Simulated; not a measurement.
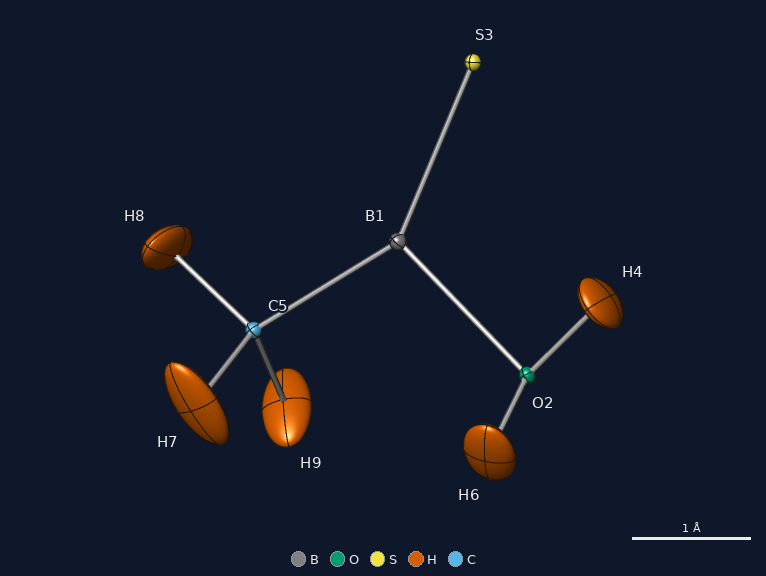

Displacement ellipsoids at the 50 % level, from the internal vibrations of the free molecule (harmonic, no overall translation or rotation; no half-axis is drawn under 0.075 Å). Vibrations computed with RKS PBE0-D4/def2-TZVP. Temperature: 100 K.

Which atom moves most?

H7, with U_eq = 0.0355 Å².

Does H7 move more along its bond or across it?

Across it: the root-mean-square amplitude is 0.077 Å along the bond and up to 0.284 Å across, since bending and torsion are softer than stretching.

List U_eq and the three principal root-mean-square amplitudes for each kind of atom.

```tsv
atom	U_eq (Å²)	rms amplitudes (Å)
B1	0.0025	0.037, 0.054, 0.056
O2	0.0015	0.022, 0.038, 0.051
S3	0.00041	0.012, 0.020, 0.026
H4	0.0210	0.076, 0.165, 0.174
C5	0.0013	0.022, 0.040, 0.042
H6	0.0249	0.073, 0.154, 0.213
H7	0.0355	0.077, 0.142, 0.284
H8	0.0298	0.080, 0.147, 0.248
H9	0.0351	0.076, 0.143, 0.281
```

Timing: the PBE0-D4/def2-TZVP vibrational analysis behind this (9 atoms in its input) took 47 s of wall time on 4 threads (processor not recorded). The program was a development build.
